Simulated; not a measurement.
# Errors in the atomisation enthalpy at 298 K

8 molecules with two or more fluorines; the atomisation enthalpy at 298 K in kJ/mol, computed less measured. Shapes, held fixed at every level: PBE0-D4/def2-TZVP. Thermal terms are harmonic and unscaled (PBE0-D4/def2-TZVP); the spin-orbit lowering of the free atoms is taken from their spectra. Programs: an electronic-structure code. Measured values: Active Thermochemical Tables, CRC Handbook of Chemistry and Physics, NIST-JANAF tables.

Levels: A = HF/def2-TZVPP; B = PBE0-D4/def2-TZVPP; C = wB97M-V/def2-TZVPP.

```
                                molecule  from tabulated heats      A    B    C
             CBr2F2 (SMILES FC(F)(Br)Br)                  1484   -635  +18   -7
                 CBrF3 (bromofluoroform)                  1719   -660  +16   +4
           CHBrF2 (bromodifluoromethane)                  1630   -577  +13   +1
              SF4 (sulfur tetrafluoride)                  1358   -743   -7  +21
                 C2HF3 (SMILES FC=C(F)F)                  2378   -802  +38  +21
            SeF6 (selenium hexafluoride)                  1820   -970  +11  +33
          C2H3F3 (1,1,1-trifluoroethane)                  3070   -900  +20  +18
C4F8 (SMILES FC1(F)C(F)(F)C(F)(F)C1(F)F)                  5045  -1792  +91  +52
```

(1) Sum up the errors.

Results:

(1) 
| level | kind | mean error | mean absolute error | worst case |
| --- | --- | --- | --- | --- |
| HF/def2-TZVPP | Hartree–Fock | -884.9 | 884.9 | C4F8 |
| PBE0-D4/def2-TZVPP | global hybrid | +25.0 | 26.8 | C4F8 |
| wB97M-V/def2-TZVPP | range-separated hybrid | +17.9 | 19.6 | C4F8 |

On this set wB97M-V/def2-TZVPP has the smallest mean absolute error and HF/def2-TZVPP the largest. HF/def2-TZVPP is too low in 8 of 8; PBE0-D4/def2-TZVPP is too high in 7 of 8; wB97M-V/def2-TZVPP is too high in 7 of 8. The heats of SeF6, C2H3F3, C4F8 come from older tables and can be uncertain by 10 kJ/mol or more. The molecules' own spin-orbit binding is left out, so errors for heavy halides read too negative. The tabulated values of SF4, C2HF3 are in doubt (older tables, estimates, or at odds with other calculations) and kept here. Over the 6 molecules whose values aren't doubted the mean absolute errors are A 922.3; B 28.2; C 19.2. Hartree–Fock lacks correlation and underbinds. Relativity is left out for Br, Se. The set is small.

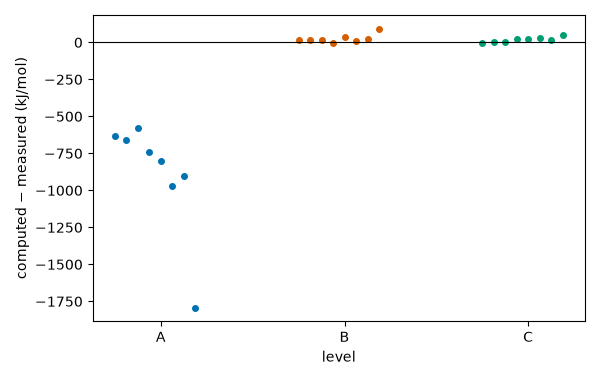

Errors of each level, one point a molecule.

Time and hardware: 32 timed runs behind this (inputs of 5 to 12 atoms) needed 1.3 to 86 s of wall time each (median 12 s), on 2 to 4 threads of various AMD EPYC, Arm Neoverse and Intel Xeon processors (where recorded), plus one NVIDIA H100 GPU for 6 of the runs. Among them: PBE0-D4/def2-TZVPP single point (8 runs), 1.3 to 6.5 s each on 2 to 4 threads, plus one NVIDIA H100 GPU for one of the runs; wB97M-V/def2-TZVPP single point (8 runs), 4.1 to 18 s each on 2 to 4 threads, plus one NVIDIA H100 GPU for one of the runs; PBE0-D4/def2-TZVP vibrational analysis (8 runs), 22 to 86 s each on 2 to 4 threads, plus one NVIDIA H100 GPU for 2 of the runs. This isn't a like-for-like benchmark. Some hosts and some GPUs were shared, so the times are rough. The program was a development build.
